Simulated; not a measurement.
# AlNH5ClO: molecular dynamics (part 1 of 5)

AlNH5ClO, computed with RKS PBE0/def2-SVP.

It belongs to a series of runs on one base structure; here: dynamics from the highest image of the converged band. Figures and captions count atoms from 1; the log counts them from 0 in places.

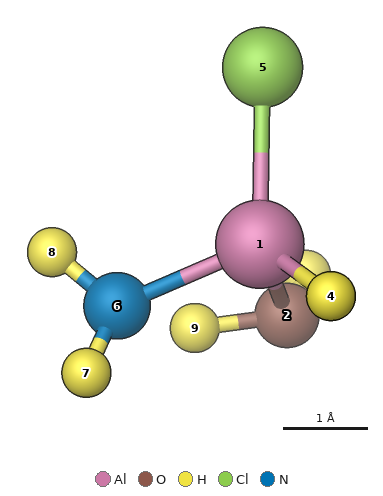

Figure 1. The starting structure (ball-and-stick view, seen at an oblique angle; atoms are numbered from 1 in the order of the input). Sticks mark near contacts. Bond lengths as drawn: Al–Cl 2.13 Å, Al–H 1.58 Å, Al–N 1.90 Å, Al–O 1.91 Å, H–N 1.02 Å and H–O 0.96 to 1.12 Å.

**The input**
```yaml
crystal:
  periodic: [false, false, false]
  atoms:
    - { symbol: Al, position_ang: [0.097805, 0.372296, 0.050964] }
    - { symbol: O, position_ang: [-0.209668, -0.016106, 1.900069] }
    - { symbol: H, position_ang: [-1.035177, -0.387382, 2.232803] }
    - { symbol: H, position_ang: [1.433003, -0.259473, -0.499559] }
    - { symbol: Cl, position_ang: [-1.7451, 0.035899, -0.970995] }
    - { symbol: "N", position_ang: [0.135928, 2.098871, 0.839677] }
    - { symbol: H, position_ang: [1.00928, 2.615421, 0.926249] }
    - { symbol: H, position_ang: [-0.59351, 2.763444, 0.586727] }
    - { symbol: H, position_ang: [-0.175365, 1.102529, 1.868364] }
basis:
  gaussian: { orbitals: def2-SVP }
hamiltonian:
  xc: pbe0
md:
  timestep: 0.5
  n_steps: 200
  ensemble: nve
  temperature: 100.0
  initial_velocities: maxwell_boltzmann
  seed: 9661
```

Command:
```bash
dft run input.yaml --threads 2 --pin off --max-ram 3072MiB --backend cpu --events-out ev --progress --plain --runs-dir out
```

**Log**
```
Engine: dft, aarch64-unknown-linux-gnu
Functional definition: PBE0
  parameter a = 0.25
  parameter kappa = 0.804
  parameter beta = 0.06672455060314922
  exchange = (1 - a)*pbe_x(kappa = kappa, mu = beta*pi^2/3) + a*exact_x
  correlation = pbe_c(beta = beta)
916 factors; integrals over basis functions are off by at most 3.6e-4 eV
mean field evaluation 1: about -22714.9704 eV, gradient 6.0e1 eV
mean field evaluation 2: about -22708.7930 eV, gradient 8.0e1 eV
mean field evaluation 4: about -22721.7843 eV, gradient 1.8e0 eV
mean field evaluation 8: about -22721.8044 eV, gradient 1.8e-1 eV
mean field -22721.80450807 eV, -835.0109142795 hartree, gradient 4.2e-5 eV, S^2 0.000000; 0 other end points of the search recorded, 0 dependent functions left out
the calculation of the forces begins
reference -22721.80453569 eV, -835.0109152942 hartree; 25, 25 occupied and 64, 64 virtual orbitals, 916 factors
md step     0: t =     0.00 fs  T =   100.0 K  F+E_penalty+E_count = -22721.80450807 eV  E_kin = 0.090482 eV  conserved = -22721.71402607 eV  (25 SCF iters)
these checks for a lower state are left out or cut short: starts, cluster_reference, orbital_swaps, neighbouring_geometries, increment
916 factors; integrals over basis functions are off by at most 3.6e-4 eV
mean field evaluation 16: about -22721.7869 eV, gradient 7.6e-1 eV
mean field -22721.80094708 eV, -835.0107834152 hartree, gradient 7.5e-6 eV, S^2 0.000000; 0 other end points of the search recorded, 0 dependent functions left out
the calculation of the forces begins
reference -22721.80097473 eV, -835.0107844316 hartree; 25, 25 occupied and 64, 64 virtual orbitals, 916 factors
md step     1: t =     0.50 fs  T =    96.2 K  F+E_penalty+E_count = -22721.80094708 eV  E_kin = 0.087020 eV  conserved = -22721.71392687 eV  (29 SCF iters)
[... from here on the SCF iterations and repeated set-up lines of each step are left out, up to the last step ...]
md step     2: t =     1.00 fs  T =    86.2 K  F+E_penalty+E_count = -22721.79170185 eV  E_kin = 0.077995 eV  conserved = -22721.71370658 eV  (23 SCF iters)
md step     3: t =     1.50 fs  T =    73.7 K  F+E_penalty+E_count = -22721.78016965 eV  E_kin = 0.066709 eV  conserved = -22721.71346112 eV  (23 SCF iters)
md step     4: t =     2.00 fs  T =    62.9 K  F+E_penalty+E_count = -22721.77018169 eV  E_kin = 0.056900 eV  conserved = -22721.71328124 eV  (23 SCF iters)
md step     5: t =     2.50 fs  T =    56.7 K  F+E_penalty+E_count = -22721.76456384 eV  E_kin = 0.051339 eV  conserved = -22721.71322518 eV  (23 SCF iters)
md step     6: t =     3.00 fs  T =    56.2 K  F+E_penalty+E_count = -22721.76420011 eV  E_kin = 0.050894 eV  conserved = -22721.71330644 eV  (23 SCF iters)
md step     7: t =     3.50 fs  T =    60.0 K  F+E_penalty+E_count = -22721.76781424 eV  E_kin = 0.054322 eV  conserved = -22721.71349219 eV  (23 SCF iters)
md step     8: t =     4.00 fs  T =    65.0 K  F+E_penalty+E_count = -22721.77250067 eV  E_kin = 0.058790 eV  conserved = -22721.71371037 eV  (24 SCF iters)
md step     9: t =     4.50 fs  T =    67.4 K  F+E_penalty+E_count = -22721.77487602 eV  E_kin = 0.061007 eV  conserved = -22721.71386907 eV  (24 SCF iters)
md step    10: t =     5.00 fs  T =    64.8 K  F+E_penalty+E_count = -22721.77252804 eV  E_kin = 0.058639 eV  conserved = -22721.71388890 eV  (24 SCF iters)
md step    11: t =     5.50 fs  T =    56.9 K  F+E_penalty+E_count = -22721.76523216 eV  E_kin = 0.051488 eV  conserved = -22721.71374426 eV  (24 SCF iters)
md step    12: t =     6.00 fs  T =    46.2 K  F+E_penalty+E_count = -22721.75530577 eV  E_kin = 0.041815 eV  conserved = -22721.71349118 eV  (24 SCF iters)
md step    13: t =     6.50 fs  T =    37.0 K  F+E_penalty+E_count = -22721.74670101 eV  E_kin = 0.033446 eV  conserved = -22721.71325466 eV  (24 SCF iters)
md step    14: t =     7.00 fs  T =    33.1 K  F+E_penalty+E_count = -22721.74307235 eV  E_kin = 0.029908 eV  conserved = -22721.71316466 eV  (23 SCF iters)
md step    15: t =     7.50 fs  T =    35.9 K  F+E_penalty+E_count = -22721.74580273 eV  E_kin = 0.032528 eV  conserved = -22721.71327449 eV  (23 SCF iters)
md step    16: t =     8.00 fs  T =    43.8 K  F+E_penalty+E_count = -22721.75319985 eV  E_kin = 0.039675 eV  conserved = -22721.71352440 eV  (23 SCF iters)
md step    17: t =     8.50 fs  T =    52.6 K  F+E_penalty+E_count = -22721.76140230 eV  E_kin = 0.047622 eV  conserved = -22721.71378017 eV  (23 SCF iters)
md step    18: t =     9.00 fs  T =    58.0 K  F+E_penalty+E_count = -22721.76641414 eV  E_kin = 0.052497 eV  conserved = -22721.71391747 eV  (25 SCF iters)
md step    19: t =     9.50 fs  T =    57.6 K  F+E_penalty+E_count = -22721.76602206 eV  E_kin = 0.052137 eV  conserved = -22721.71388548 eV  (25 SCF iters)
md step    20: t =    10.00 fs  T =    51.8 K  F+E_penalty+E_count = -22721.76062117 eV  E_kin = 0.046905 eV  conserved = -22721.71371605 eV  (28 SCF iters)
md step    21: t =    10.50 fs  T =    43.4 K  F+E_penalty+E_count = -22721.75277133 eV  E_kin = 0.039281 eV  conserved = -22721.71349068 eV  (24 SCF iters)
md step    22: t =    11.00 fs  T =    36.1 K  F+E_penalty+E_count = -22721.74595314 eV  E_kin = 0.032656 eV  conserved = -22721.71329669 eV  (23 SCF iters)
md step    23: t =    11.50 fs  T =    33.1 K  F+E_penalty+E_count = -22721.74318929 eV  E_kin = 0.029991 eV  conserved = -22721.71319805 eV  (24 SCF iters)
md step    24: t =    12.00 fs  T =    36.3 K  F+E_penalty+E_count = -22721.74603306 eV  E_kin = 0.032815 eV  conserved = -22721.71321759 eV  (24 SCF iters)
md step    25: t =    12.50 fs  T =    45.2 K  F+E_penalty+E_count = -22721.75419023 eV  E_kin = 0.040853 eV  conserved = -22721.71333715 eV  (24 SCF iters)
md step    26: t =    13.00 fs  T =    57.8 K  F+E_penalty+E_count = -22721.76580392 eV  E_kin = 0.052299 eV  conserved = -22721.71350500 eV  (24 SCF iters)
md step    27: t =    13.50 fs  T =    71.4 K  F+E_penalty+E_count = -22721.77827676 eV  E_kin = 0.064625 eV  conserved = -22721.71365169 eV  (30 SCF iters)
md step    28: t =    14.00 fs  T =    83.6 K  F+E_penalty+E_count = -22721.78937169 eV  E_kin = 0.075660 eV  conserved = -22721.71371159 eV  (29 SCF iters)
md step    29: t =    14.50 fs  T =    93.5 K  F+E_penalty+E_count = -22721.79823754 eV  E_kin = 0.084590 eV  conserved = -22721.71364757 eV  (29 SCF iters)
md step    30: t =    15.00 fs  T =   102.2 K  F+E_penalty+E_count = -22721.80596924 eV  E_kin = 0.092498 eV  conserved = -22721.71347120 eV  (28 SCF iters)
md step    31: t =    15.50 fs  T =   112.9 K  F+E_penalty+E_count = -22721.81539447 eV  E_kin = 0.102145 eV  conserved = -22721.71324922 eV  (28 SCF iters)
md step    32: t =    16.00 fs  T =   129.2 K  F+E_penalty+E_count = -22721.83002131 eV  E_kin = 0.116938 eV  conserved = -22721.71308292 eV  (28 SCF iters)
md step    33: t =    16.50 fs  T =   154.1 K  F+E_penalty+E_count = -22721.85249230 eV  E_kin = 0.139432 eV  conserved = -22721.71306034 eV  (28 SCF iters)
md step    34: t =    17.00 fs  T =   188.0 K  F+E_penalty+E_count = -22721.88327460 eV  E_kin = 0.170067 eV  conserved = -22721.71320737 eV  (29 SCF iters)
md step    35: t =    17.50 fs  T =   228.6 K  F+E_penalty+E_count = -22721.92030292 eV  E_kin = 0.206823 eV  conserved = -22721.71347974 eV  (29 SCF iters)
md step    36: t =    18.00 fs  T =   271.8 K  F+E_penalty+E_count = -22721.95970019 eV  E_kin = 0.245896 eV  conserved = -22721.71380450 eV  (29 SCF iters)
md step    37: t =    18.50 fs  T =   312.6 K  F+E_penalty+E_count = -22721.99696005 eV  E_kin = 0.282825 eV  conserved = -22721.71413553 eV  (29 SCF iters)
md step    38: t =    19.00 fs  T =   346.3 K  F+E_penalty+E_count = -22722.02777493 eV  E_kin = 0.313308 eV  conserved = -22721.71446681 eV  (29 SCF iters)
md step    39: t =    19.50 fs  T =   368.6 K  F+E_penalty+E_count = -22722.04829753 eV  E_kin = 0.333519 eV  conserved = -22721.71477855 eV  (28 SCF iters)
md step    40: t =    20.00 fs  T =   376.4 K  F+E_penalty+E_count = -22722.05555898 eV  E_kin = 0.340603 eV  conserved = -22721.71495567 eV  (28 SCF iters)
md step    41: t =    20.50 fs  T =   369.5 K  F+E_penalty+E_count = -22722.04913034 eV  E_kin = 0.334354 eV  conserved = -22721.71477613 eV  (26 SCF iters)
md step    42: t =    21.00 fs  T =   353.6 K  F+E_penalty+E_count = -22722.03401924 eV  E_kin = 0.319929 eV  conserved = -22721.71409036 eV  (28 SCF iters)
md step    43: t =    21.50 fs  T =   341.5 K  F+E_penalty+E_count = -22722.02215329 eV  E_kin = 0.309010 eV  conserved = -22721.71314308 eV  (28 SCF iters)
md step    44: t =    22.00 fs  T =   348.8 K  F+E_penalty+E_count = -22722.02820378 eV  E_kin = 0.315573 eV  conserved = -22721.71263095 eV  (28 SCF iters)
md step    45: t =    22.50 fs  T =   382.9 K  F+E_penalty+E_count = -22722.05955028 eV  E_kin = 0.346420 eV  conserved = -22721.71312978 eV  (28 SCF iters)
md step    46: t =    23.00 fs  T =   435.5 K  F+E_penalty+E_count = -22722.10849813 eV  E_kin = 0.394083 eV  conserved = -22721.71441511 eV  (28 SCF iters)
md step    47: t =    23.50 fs  T =   486.4 K  F+E_penalty+E_count = -22722.15572282 eV  E_kin = 0.440095 eV  conserved = -22721.71562786 eV  (28 SCF iters)
md step    48: t =    24.00 fs  T =   515.6 K  F+E_penalty+E_count = -22722.18261668 eV  E_kin = 0.466535 eV  conserved = -22721.71608121 eV  (28 SCF iters)
md step    49: t =    24.50 fs  T =   514.8 K  F+E_penalty+E_count = -22722.18152628 eV  E_kin = 0.465823 eV  conserved = -22721.71570322 eV  (28 SCF iters)
md step    50: t =    25.00 fs  T =   489.0 K  F+E_penalty+E_count = -22722.15732990 eV  E_kin = 0.442478 eV  conserved = -22721.71485183 eV  (28 SCF iters)
md step    51: t =    25.50 fs  T =   451.5 K  F+E_penalty+E_count = -22722.12246714 eV  E_kin = 0.408516 eV  conserved = -22721.71395159 eV  (30 SCF iters)
md step    52: t =    26.00 fs  T =   417.0 K  F+E_penalty+E_count = -22722.09059745 eV  E_kin = 0.377325 eV  conserved = -22721.71327268 eV  (30 SCF iters)
md step    53: t =    26.50 fs  T =   397.2 K  F+E_penalty+E_count = -22722.07231740 eV  E_kin = 0.359423 eV  conserved = -22721.71289420 eV  (29 SCF iters)
md step    54: t =    27.00 fs  T =   398.9 K  F+E_penalty+E_count = -22722.07369643 eV  E_kin = 0.360918 eV  conserved = -22721.71277819 eV  (29 SCF iters)
md step    55: t =    27.50 fs  T =   424.2 K  F+E_penalty+E_count = -22722.09665341 eV  E_kin = 0.383784 eV  conserved = -22721.71286965 eV  (29 SCF iters)
md step    56: t =    28.00 fs  T =   471.4 K  F+E_penalty+E_count = -22722.13970283 eV  E_kin = 0.426538 eV  conserved = -22721.71316448 eV  (29 SCF iters)
md step    57: t =    28.50 fs  T =   535.3 K  F+E_penalty+E_count = -22722.19808190 eV  E_kin = 0.484374 eV  conserved = -22721.71370805 eV  (29 SCF iters)
md step    58: t =    29.00 fs  T =   606.4 K  F+E_penalty+E_count = -22722.26325942 eV  E_kin = 0.548726 eV  conserved = -22721.71453299 eV  (28 SCF iters)
md step    59: t =    29.50 fs  T =   671.1 K  F+E_penalty+E_count = -22722.32278113 eV  E_kin = 0.607234 eV  conserved = -22721.71554739 eV  (28 SCF iters)
md step    60: t =    30.00 fs  T =   713.6 K  F+E_penalty+E_count = -22722.36211136 eV  E_kin = 0.645699 eV  conserved = -22721.71641244 eV  (26 SCF iters)
md step    61: t =    30.50 fs  T =   722.3 K  F+E_penalty+E_count = -22722.37012579 eV  E_kin = 0.653593 eV  conserved = -22721.71653304 eV  (29 SCF iters)
md step    62: t =    31.00 fs  T =   699.0 K  F+E_penalty+E_count = -22722.34787262 eV  E_kin = 0.632457 eV  conserved = -22721.71541527 eV  (29 SCF iters)
md step    63: t =    31.50 fs  T =   664.6 K  F+E_penalty+E_count = -22722.31479465 eV  E_kin = 0.601367 eV  conserved = -22721.71342773 eV  (30 SCF iters)
md step    64: t =    32.00 fs  T =   651.8 K  F+E_penalty+E_count = -22722.30181321 eV  E_kin = 0.589721 eV  conserved = -22721.71209269 eV  (29 SCF iters)
md step    65: t =    32.50 fs  T =   680.8 K  F+E_penalty+E_count = -22722.32879068 eV  E_kin = 0.616025 eV  conserved = -22721.71276575 eV  (29 SCF iters)
md step    66: t =    33.00 fs  T =   741.2 K  F+E_penalty+E_count = -22722.38558701 eV  E_kin = 0.670648 eV  conserved = -22721.71493855 eV  (29 SCF iters)
md step    67: t =    33.50 fs  T =   798.6 K  F+E_penalty+E_count = -22722.43936541 eV  E_kin = 0.722578 eV  conserved = -22721.71678774 eV  (29 SCF iters)
md step    68: t =    34.00 fs  T =   821.8 K  F+E_penalty+E_count = -22722.46074313 eV  E_kin = 0.743589 eV  conserved = -22721.71715430 eV  (29 SCF iters)
md step    69: t =    34.50 fs  T =   801.7 K  F+E_penalty+E_count = -22722.44166851 eV  E_kin = 0.725431 eV  conserved = -22721.71623784 eV  (29 SCF iters)
md step    70: t =    35.00 fs  T =   750.4 K  F+E_penalty+E_count = -22722.39387352 eV  E_kin = 0.678996 eV  conserved = -22721.71487737 eV  (29 SCF iters)
md step    71: t =    35.50 fs  T =   688.8 K  F+E_penalty+E_count = -22722.33697142 eV  E_kin = 0.623209 eV  conserved = -22721.71376205 eV  (28 SCF iters)
md step    72: t =    36.00 fs  T =   635.2 K  F+E_penalty+E_count = -22722.28784844 eV  E_kin = 0.574697 eV  conserved = -22721.71315165 eV  (28 SCF iters)
md step    73: t =    36.50 fs  T =   600.3 K  F+E_penalty+E_count = -22722.25614653 eV  E_kin = 0.543169 eV  conserved = -22721.71297739 eV  (28 SCF iters)
md step    74: t =    37.00 fs  T =   587.7 K  F+E_penalty+E_count = -22722.24479582 eV  E_kin = 0.531731 eV  conserved = -22721.71306506 eV  (28 SCF iters)
md step    75: t =    37.50 fs  T =   595.8 K  F+E_penalty+E_count = -22722.25241651 eV  E_kin = 0.539114 eV  conserved = -22721.71330263 eV  (28 SCF iters)
md step    76: t =    38.00 fs  T =   620.4 K  F+E_penalty+E_count = -22722.27504948 eV  E_kin = 0.561363 eV  conserved = -22721.71368617 eV  (28 SCF iters)
md step    77: t =    38.50 fs  T =   654.5 K  F+E_penalty+E_count = -22722.30643267 eV  E_kin = 0.592169 eV  conserved = -22721.71426412 eV  (28 SCF iters)
md step    78: t =    39.00 fs  T =   688.1 K  F+E_penalty+E_count = -22722.33760746 eV  E_kin = 0.622588 eV  conserved = -22721.71501910 eV  (28 SCF iters)
md step    79: t =    39.50 fs  T =   709.4 K  F+E_penalty+E_count = -22722.35760192 eV  E_kin = 0.641871 eV  conserved = -22721.71573099 eV  (26 SCF iters)
md step    80: t =    40.00 fs  T =   708.6 K  F+E_penalty+E_count = -22722.35711575 eV  E_kin = 0.641188 eV  conserved = -22721.71592796 eV  (28 SCF iters)
md step    81: t =    40.50 fs  T =   685.6 K  F+E_penalty+E_count = -22722.33550142 eV  E_kin = 0.620344 eV  conserved = -22721.71515726 eV  (29 SCF iters)
md step    82: t =    41.00 fs  T =   655.3 K  F+E_penalty+E_count = -22722.30655686 eV  E_kin = 0.592911 eV  conserved = -22721.71364542 eV  (29 SCF iters)
md step    83: t =    41.50 fs  T =   642.4 K  F+E_penalty+E_count = -22722.29389615 eV  E_kin = 0.581279 eV  conserved = -22721.71261679 eV  (29 SCF iters)
md step    84: t =    42.00 fs  T =   662.7 K  F+E_penalty+E_count = -22722.31280968 eV  E_kin = 0.599591 eV  conserved = -22721.71321907 eV  (29 SCF iters)
md step    85: t =    42.50 fs  T =   706.6 K  F+E_penalty+E_count = -22722.35435237 eV  E_kin = 0.639336 eV  conserved = -22721.71501649 eV  (29 SCF iters)
md step    86: t =    43.00 fs  T =   746.3 K  F+E_penalty+E_count = -22722.39168877 eV  E_kin = 0.675273 eV  conserved = -22721.71641589 eV  (29 SCF iters)
md step    87: t =    43.50 fs  T =   758.5 K  F+E_penalty+E_count = -22722.40277193 eV  E_kin = 0.686302 eV  conserved = -22721.71647016 eV  (29 SCF iters)
md step    88: t =    44.00 fs  T =   739.6 K  F+E_penalty+E_count = -22722.38476000 eV  E_kin = 0.669230 eV  conserved = -22721.71552954 eV  (29 SCF iters)
md step    89: t =    44.50 fs  T =   702.4 K  F+E_penalty+E_count = -22722.35003854 eV  E_kin = 0.635574 eV  conserved = -22721.71446457 eV  (29 SCF iters)
md step    90: t =    45.00 fs  T =   663.2 K  F+E_penalty+E_count = -22722.31386090 eV  E_kin = 0.600043 eV  conserved = -22721.71381829 eV  (29 SCF iters)
md step    91: t =    45.50 fs  T =   632.6 K  F+E_penalty+E_count = -22722.28596108 eV  E_kin = 0.572356 eV  conserved = -22721.71360469 eV  (29 SCF iters)
md step    92: t =    46.00 fs  T =   614.7 K  F+E_penalty+E_count = -22722.26973486 eV  E_kin = 0.556153 eV  conserved = -22721.71358147 eV  (29 SCF iters)
md step    93: t =    46.50 fs  T =   610.0 K  F+E_penalty+E_count = -22722.26547630 eV  E_kin = 0.551911 eV  conserved = -22721.71356482 eV  (28 SCF iters)
md step    94: t =    47.00 fs  T =   618.4 K  F+E_penalty+E_count = -22722.27308360 eV  E_kin = 0.559530 eV  conserved = -22721.71355352 eV  (28 SCF iters)
md step    95: t =    47.50 fs  T =   639.4 K  F+E_penalty+E_count = -22722.29221183 eV  E_kin = 0.578533 eV  conserved = -22721.71367891 eV  (28 SCF iters)
md step    96: t =    48.00 fs  T =   670.2 K  F+E_penalty+E_count = -22722.32048487 eV  E_kin = 0.606409 eV  conserved = -22721.71407608 eV  (28 SCF iters)
md step    97: t =    48.50 fs  T =   703.9 K  F+E_penalty+E_count = -22722.35168406 eV  E_kin = 0.636942 eV  conserved = -22721.71474199 eV  (29 SCF iters)
md step    98: t =    49.00 fs  T =   730.2 K  F+E_penalty+E_count = -22722.37609385 eV  E_kin = 0.660675 eV  conserved = -22721.71541930 eV  (26 SCF iters)
md step    99: t =    49.50 fs  T =   739.3 K  F+E_penalty+E_count = -22722.38459322 eV  E_kin = 0.668968 eV  conserved = -22721.71562544 eV  (29 SCF iters)
md step   100: t =    50.00 fs  T =   730.2 K  F+E_penalty+E_count = -22722.37570442 eV  E_kin = 0.660716 eV  conserved = -22721.71498842 eV  (29 SCF iters)
md step   101: t =    50.50 fs  T =   714.6 K  F+E_penalty+E_count = -22722.36036235 eV  E_kin = 0.646558 eV  conserved = -22721.71380467 eV  (29 SCF iters)
md step   102: t =    51.00 fs  T =   711.3 K  F+E_penalty+E_count = -22722.35674759 eV  E_kin = 0.643634 eV  conserved = -22721.71311408 eV  (29 SCF iters)
md step   103: t =    51.50 fs  T =   731.0 K  F+E_penalty+E_count = -22722.37511684 eV  E_kin = 0.661417 eV  conserved = -22721.71369952 eV  (29 SCF iters)
md step   104: t =    52.00 fs  T =   764.6 K  F+E_penalty+E_count = -22722.40690603 eV  E_kin = 0.691832 eV  conserved = -22721.71507366 eV  (29 SCF iters)
md step   105: t =    52.50 fs  T =   790.9 K  F+E_penalty+E_count = -22722.43161091 eV  E_kin = 0.715584 eV  conserved = -22721.71602673 eV  (29 SCF iters)
md step   106: t =    53.00 fs  T =   793.6 K  F+E_penalty+E_count = -22722.43402080 eV  E_kin = 0.718056 eV  conserved = -22721.71596528 eV  (30 SCF iters)
md step   107: t =    53.50 fs  T =   771.6 K  F+E_penalty+E_count = -22722.41339187 eV  E_kin = 0.698130 eV  conserved = -22721.71526211 eV  (30 SCF iters)
md step   108: t =    54.00 fs  T =   734.2 K  F+E_penalty+E_count = -22722.37887924 eV  E_kin = 0.664297 eV  conserved = -22721.71458230 eV  (30 SCF iters)
md step   109: t =    54.50 fs  T =   691.7 K  F+E_penalty+E_count = -22722.34011352 eV  E_kin = 0.625875 eV  conserved = -22721.71423868 eV  (30 SCF iters)
md step   110: t =    55.00 fs  T =   650.1 K  F+E_penalty+E_count = -22722.30230066 eV  E_kin = 0.588182 eV  conserved = -22721.71411908 eV  (30 SCF iters)
md step   111: t =    55.50 fs  T =   611.6 K  F+E_penalty+E_count = -22722.26740902 eV  E_kin = 0.553420 eV  conserved = -22721.71398924 eV  (29 SCF iters)
```

Time and hardware: the PBE0/def2-SVP dynamics run behind this (9 atoms in its input) needed 6.8 min (wall time) on 2 threads of Arm Neoverse V1, with a peak memory of 0.17 GiB. The host was shared, and the program was a development build.
